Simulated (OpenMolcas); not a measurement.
# Run report: SnCl₂, single-point calculation (part 1 of 2)

System: SnCl₂, SMILES [Cl][Sn][Cl].
Method: CASPT2/ANO-RCC-VTZP, DKH2 (OpenMolcas 26.06).

The geometry comes from this level: PBE0-D4/def2-TZVP.

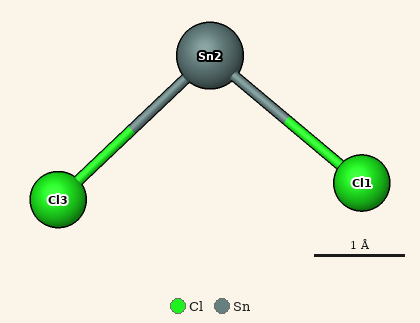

Figure 1. The structure (ball-and-stick view, seen at a tilt; atoms are numbered from 1 in the order of the input). Sticks mark near contacts. Bond lengths as drawn: Cl–Sn 2.36 Å.

## Input
```
&GATEWAY
  Coord=geom.xyz
  Basis=ANO-RCC-VTZP
  Group=NoSym
  RICD

&SEWARD

&RASSCF
  FileOrb=$CurrDir/step2.RasOrb
  Spin=1
  Nactel=4 0 0
  Inactive=40
  Ras2=3
  OrbListing=Few
  OrbAppear=Compact

&CASPT2
  IPEA=0
  Sig1=0.2
```

## File geom.xyz
```
3

Cl     1.154200     1.220700     0.756000
Sn    -0.796900     0.518900    -0.376600
Cl    -0.368200    -1.804500    -0.392600
```

Run on 1 thread of Intel Xeon @ 2.90GHz (Ice Lake), 64 GiB of memory available, shared host.

Launch command:
```bash
export MOLCAS_MEM=1860
pymolcas step3.inp > step3.log
```

## Log
```
--- Start Module: gateway ---

                                              &GATEWAY

                       available to each process: 1.9 GB of memory, 1 thread

++    Symmetry information:
      ---------------------

                    Character Table for C1

                             E
                    a        1  x, y, xy, Rz, z, xz, Ry, yz, Rx, I
--

++    Basis set information:
      ----------------------

      Basis set label: CL.ANO-RCC...5S4P2D1F.

      Electronic valence basis set:
      ------------------
      Associated Effective Charge  17.000000 au
      Associated Actual Charge     17.000000 au
      Nuclear Model: Point charge

      Shell  nPrim  nBasis  Cartesian Spherical Contaminant
         s      17       5        X
         p      12       4        X
         d       5       2                 X
         f       4       1                 X

      Basis set label: SN.ANO-RCC...7S6P4D2F1G.

      Electronic valence basis set:
      ------------------
      Associated Effective Charge  50.000000 au
      Associated Actual Charge     50.000000 au
      Nuclear Model: Point charge

      Shell  nPrim  nBasis  Cartesian Spherical Contaminant
         s      22       7        X
         p      19       6        X
         d      13       4                 X
         f       5       2                 X
         g       3       1                 X

      Basis set label: CL.ANO-RCC...5S4P2D1F.

      Electronic valence basis set:
      ------------------
      Associated Effective Charge  17.000000 au
      Associated Actual Charge     17.000000 au
      Nuclear Model: Point charge

      Shell  nPrim  nBasis  Cartesian Spherical Contaminant
         s      17       5        X
         p      12       4        X
         d       5       2                 X
         f       4       1                 X
--

++    Molecular structure info:
      -------------------------

                    ************************************************
                    **** Cartesian Coordinates / bohr, angstrom ****
                    ************************************************

     Center  Label                x              y              z                     x              y              z
        1      CL1              2.181122       2.306789       1.428633              1.154200       1.220700       0.756000
        2      SN2             -1.505923       0.980579      -0.711671             -0.796900       0.518900      -0.376600
        3      CL3             -0.695797      -3.410011      -0.741906             -0.368200      -1.804500      -0.392600

                    ***************************************
                    *    InterNuclear Distances / bohr    *
                    ***************************************

               1 CL1           2 SN2           3 CL3
    1 CL1      0.000000
    2 SN2      4.464754        0.000000
    3 CL3      6.757936        4.464806        0.000000

                    *******************************************
                    *    InterNuclear Distances / angstrom    *
                    *******************************************

               1 CL1           2 SN2           3 CL3
    1 CL1      0.000000
    2 SN2      2.362646        0.000000
    3 CL3      3.576146        2.362674        0.000000
--

            Nuclear Potential Energy            423.52235153 au

--- Stop Module: gateway /rc=_RC_ALL_IS_WELL_ ---
--- Module gateway spent 13 seconds ---

--- Start Module: seward ---

                                              &SEWARD

                       available to each process: 1.9 GB of memory, 1 thread

               SEWARD will generate:
                  Multipole Moment integrals up to order  2
                  Kinetic Energy integrals
                  Nuclear Attraction integrals (point charge)
                  One-Electron Hamiltonian integrals
                  Velocity integrals
                  Relativistic Douglas-Kroll-Hess integrals:
                    - Parametrization         : EXP
                    - DKH order of Hamiltonian: 2
                    - DKH order of Properties : 0
                         - multipole moment operators
                         - electric potential operators
                         - contact operators
                  Orbital angular momentum around ( -0.6775   0.4161  -0.3230 )
                  Velocity quadrupole around ( -0.6775   0.4161  -0.3230 )
                  Atomic mean-field integrals
                  RI decomposed two-electron repulsion integrals stored Cholesky style
                   - acCD auxiliary basis
                   - CD Threshold:   1.00E-04

                   Integrals are discarded if absolute value <: 1.00E-14
                   Integral cutoff threshold is set to       <: 1.00E-16

            Nuclear Potential Energy            423.52235153 au

      Basis set specifications :
      Symmetry species         a
      Basis functions          136

--- Stop Module: seward /rc=_RC_ALL_IS_WELL_ ---
--- Module seward spent 9 seconds ---

--- Start Module: rasscf ---

                                              &RASSCF

                       available to each process: 1.9 GB of memory, 1 thread

      Header of the ONEINT file:
      --------------------------

      OrdInt status: non-squared

      Cartesian coordinates in angstrom:
      -----------------------------------------------------
      No.  Label        X            Y            Z
      -----------------------------------------------------
       1   CL1        1.15420000   1.22070000   0.75600000
       2   SN2       -0.79690000   0.51890000  -0.37660000
       3   CL3       -0.36820000  -1.80450000  -0.39260000
      -----------------------------------------------------
      Nuclear repulsion energy =  423.52235153

++    Wave function specifications:
      -----------------------------

      Number of closed shell electrons          80
      Number of electrons in active shells       4
      Max number of holes in RAS1 space          0
      Max nr of electrons in RAS3 space          0
      Number of inactive orbitals               40
      Number of active orbitals                  3
      Number of secondary orbitals              93
      Spin quantum number                      0.0
      State symmetry                             1
--

++    Orbital specifications:
      -----------------------

      Symmetry species                           1
                                                 a
      Frozen orbitals                            0
      Inactive orbitals                         40
      Active orbitals                            3
      RAS1 orbitals                              0
      RAS2 orbitals                              3
      RAS3 orbitals                              0
      Secondary orbitals                        93
      Deleted orbitals                           0
      Number of basis functions                136
--

++    CI expansion specifications:
      ----------------------------

      Number of CSFs                             6
      Number of spin combinations                6
      Number of determinants                     9
      Number of root(s) required                 1
      Root chosen for geometry opt.              1
      CI root used                               1

      highest root included in the CI            1
      max. size of the explicit Hamiltonian      6
--

++    Optimization specifications:
      ----------------------------

      RASSCF algorithm: LK RI/DF
      Maximum number of macro iterations       200
      Maximum number of SX iterations          100
      Threshold for RASSCF energy            1.000E-08
      Threshold for max MO rotation          1.000E-01
      Threshold for max BLB element          1.000E-04
      Level shift parameter                  5.000E-01
      Make Quasi-Newton update
--

      The MO-coefficients are taken from the file:
      step2.RasOrb
      Title: RASSCF average (pseudo-natural) orbitals

      Total molecular charge    0.00

      ************************************************************************************************************************
      *                                            Wave function control section                                             *
      ************************************************************************************************************************

                                         RASSCF iterations: Energy and convergence statistics
                                         ----------------------------------------------------

          iter iter root      energy       change     param      element    value   shift minimum  type update hh:mm:ss
 Nr of preliminary CI iterations:   1
      Total energies have been shifted. Add                -7000.00 au
        1   1    4    1   -94.45746090    0.00E+00  -6.07E-05   40  44 1 -2.89E-06   0.10   0.00    SX    NO    0:00:01
        2   1    4    1   -94.45746090   -9.60E-10  -7.21E-05   37  44 1  1.48E-06   0.10   0.00    SX    NO    0:00:00
        3   1    3    1   -94.45746090   -4.78E-10  -7.22E-05   40  44 1 -1.25E-06   0.10   0.00    SX    NO    0:00:00
        4   1    3    1   -94.45746090   -3.96E-10   7.25E-05   43  63 1 -7.31E-07   0.10   0.00    SX    NO    0:00:00
      Convergence after  4 iterations
        5   1    3    1   -94.45746090   -3.49E-10   7.25E-05   43  63 1 -7.15E-07   0.10   0.00    SX    NO    0:00:00

      ************************************************************************************************************************
                                                      Wave function printout:
                       occupation of active orbitals, and spin coupling of open shells (u,d: Spin up or down)
      ************************************************************************************************************************

      Note: transformation to natural orbitals
      has been made, which may change the order of the CSFs.

      printout of CI-coefficients larger than  0.05 for root  1
      energy=   -7094.457461
      conf/sym  111     Coeff  Weight
             1  220   0.99616 0.99234
             3  202  -0.08276 0.00685

      Natural orbitals and occupation numbers for root  1
      sym 1:   1.998375   1.986302   0.015323

      ************************************************************************************************************************
      *                                                    Final results                                                     *
      ************************************************************************************************************************

++    Final optimization conditions:
      ------------------------------

      Average CI energy                           -7094.45746090
      RASSCF energy for state  1                  -7094.45746090
      Super-CI energy                                -0.00000000
      RASSCF energy change                           -0.00000000
      Max change in MO coefficients               8.600E-05
      Max non-diagonal density matrix element     7.251E-05
      Maximum BLB matrix element                 -7.145E-07
      (orbital pair  43,  63 in symmetry   1)
      Norm of electronic gradient            3.111E-06
--

      Final state energy(ies):
      ------------------------

::    RASSCF root number  1 Total energy:  -7094.45746090

++    Molecular orbitals:
      -------------------

      Pseudonatural active orbitals and approximate occupation numbers

      MOLECULAR ORBITALS FOR SYMMETRY SPECIES 1: a

      INDEX  ENERGY  OCCUPATION COEFFICIENTS ...
          1-1077.8982    2.0000
                35 SN2    1s     ( 1.0000)
          2 -166.2225    2.0000
                36 SN2    2s     ( 1.0000)
          3 -149.1085    2.0000
                42 SN2    2px    (-0.4744)  54 SN2    2pz    ( 0.8753)
          4 -149.1080    2.0000
                42 SN2    2px    ( 0.4525)  48 SN2    2py    ( 0.8270)  54 SN2    2pz    ( 0.3337)
          5 -149.1078    2.0000
                42 SN2    2px    ( 0.7551)  48 SN2    2py    (-0.5544)  54 SN2    2pz    ( 0.3500)
          6 -105.1939    2.0000
               103 CL3    1s     ( 1.0000)
          7 -105.1926    2.0000
                 1 CL1    1s     ( 1.0000)
          8  -33.5976    2.0000
                37 SN2    3s     ( 1.0000)
          9  -27.8453    2.0000
                43 SN2    3px    (-0.4744)  55 SN2    3pz    ( 0.8753)
         10  -27.8435    2.0000
                43 SN2    3px    ( 0.4515)  49 SN2    3py    ( 0.8277)  55 SN2    3pz    ( 0.3333)
         11  -27.8426    2.0000
                43 SN2    3px    ( 0.7557)  49 SN2    3py    (-0.5533)  55 SN2    3pz    ( 0.3504)
         12  -18.9540    2.0000
                64 SN2    3d1-   ( 0.2394)  68 SN2    3d0    (-0.6363)  72 SN2    3d1+   ( 0.6779)  76 SN2    3d2+   (-0.2632)

         13  -18.9537    2.0000
                60 SN2    3d2-   (-0.4352)  64 SN2    3d1-   ( 0.6940)  68 SN2    3d0    ( 0.5045)  72 SN2    3d1+   ( 0.2364)
                76 SN2    3d2+   (-0.1362)
         14  -18.9527    2.0000
                60 SN2    3d2-   ( 0.1912)  64 SN2    3d1-   (-0.5162)  68 SN2    3d0    ( 0.5319)  72 SN2    3d1+   ( 0.4955)
                76 SN2    3d2+   (-0.4105)
         15  -18.9514    2.0000
                60 SN2    3d2-   ( 0.4096)  64 SN2    3d1-   ( 0.1242)  68 SN2    3d0    ( 0.2076)  72 SN2    3d1+   ( 0.3982)
                76 SN2    3d2+   ( 0.7843)
         16  -18.9511    2.0000
                60 SN2    3d2-   ( 0.7729)  64 SN2    3d1-   ( 0.4233)  68 SN2    3d0    ( 0.1205)  72 SN2    3d1+   (-0.2836)
                76 SN2    3d2+   (-0.3585)
         17  -10.6103    2.0000
               104 CL3    2s     ( 0.9990)
         18  -10.6100    2.0000
                 2 CL1    2s     (-0.9994)
         19   -8.0119    2.0000
               108 CL3    2px    (-0.4801) 116 CL3    2pz    ( 0.8724)
         20   -8.0113    2.0000
                 6 CL1    2px    ( 0.8267)  10 CL1    2py    ( 0.2941)  14 CL1    2pz    ( 0.4796)
         21   -8.0109    2.0000
               108 CL3    2px    (-0.1339) 112 CL3    2py    ( 0.9905)
         22   -8.0106    2.0000
                 6 CL1    2px    (-0.4744)  14 CL1    2pz    ( 0.8753)
         23   -8.0104    2.0000
                 6 CL1    2px    (-0.3023)  10 CL1    2py    ( 0.9512)
         24   -8.0075    2.0000
               108 CL3    2px    ( 0.8667) 112 CL3    2py    ( 0.1023) 116 CL3    2pz    ( 0.4877)
         25   -5.9451    2.0000
                38 SN2    4s     ( 0.9992)
         26   -4.1187    2.0000
                44 SN2    4px    (-0.4744)  56 SN2    4pz    ( 0.8752)
         27   -4.1148    2.0000
                44 SN2    4px    ( 0.4455)  50 SN2    4py    ( 0.8316)  56 SN2    4pz    ( 0.3304)
         28   -4.1128    2.0000
                44 SN2    4px    ( 0.7589)  50 SN2    4py    (-0.5467)  56 SN2    4pz    ( 0.3529)
         29   -1.3819    2.0000
                61 SN2    4d2-   ( 0.1170)  65 SN2    4d1-   ( 0.2460)  69 SN2    4d0    (-0.6228)  73 SN2    4d1+   ( 0.6898)
                77 SN2    4d2+   (-0.2293)
         30   -1.3785    2.0000
                61 SN2    4d2-   ( 0.4092)  65 SN2    4d1-   ( 0.1184)  69 SN2    4d0    ( 0.2351)  73 SN2    4d1+   ( 0.3595)
                77 SN2    4d2+   ( 0.7806)
         31   -1.3782    2.0000
                61 SN2    4d2-   (-0.4371)  65 SN2    4d1-   ( 0.6976)  69 SN2    4d0    ( 0.4996)  73 SN2    4d1+   ( 0.2319)
                77 SN2    4d2+   (-0.1339)
         32   -1.3752    2.0000
                61 SN2    4d2-   ( 0.1877)  65 SN2    4d1-   (-0.5104)  69 SN2    4d0    ( 0.5358)  73 SN2    4d1+   ( 0.4972)
                77 SN2    4d2+   (-0.4113)
```

Cost: the OpenMolcas run behind this (3 atoms in its input) needed 38 s (wall time) on one thread of Intel Xeon Platinum 8375C (Ice Lake). The machine was shared, so the time is rough.
